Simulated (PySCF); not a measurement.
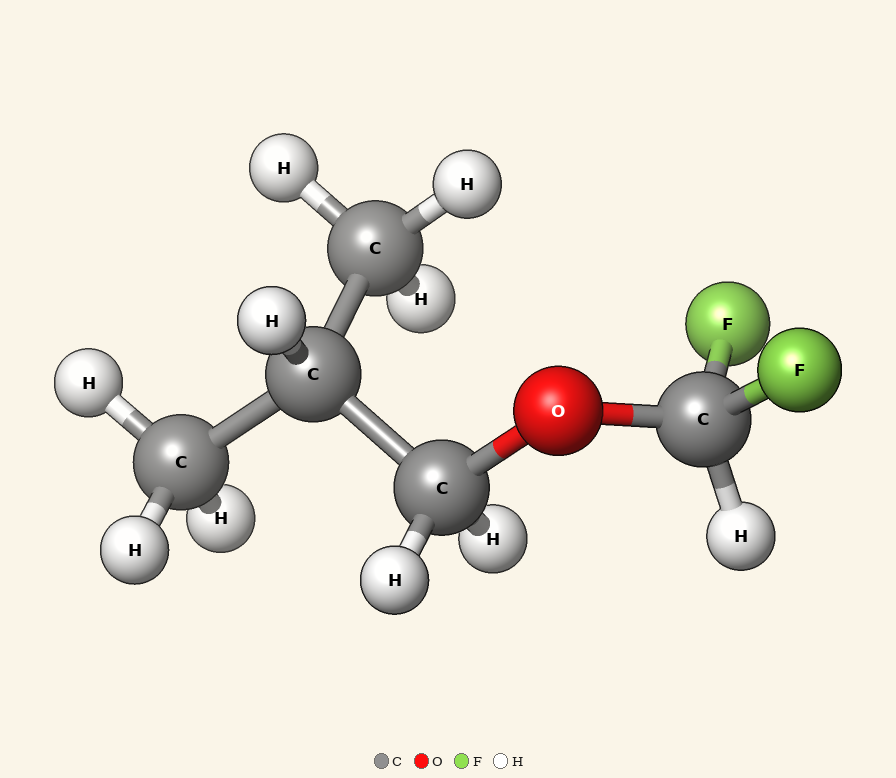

A ball-and-stick model of a molecule. Every bond is drawn as one stick, whatever its order.

Geometry: an image of a reaction path computed with GFN2-xTB, not a minimum.

Question: What is the molecular formula?

Answer: C5H10F2O, 18 atoms: 5 carbon, 10 hydrogen, 2 fluorine and 1 oxygen.

Question: How many bonds of each kind are drawn?

Answer: 10 C–H, 3 C–C, 2 C–O, 2 C–F.

Question: Name functional groups in it.

Answer: Among them: ether, C–F bond.

Question: What is its SMILES?

Answer: CC(C)COC(F)F

Run time: the PBE0/pcSseg-1 NMR shielding run behind this (18 atoms in its input) took 26 s of wall time on one thread of Arm Neoverse V1, with a peak memory of 0.9 GiB. The host was shared with other jobs, which can slow a run.
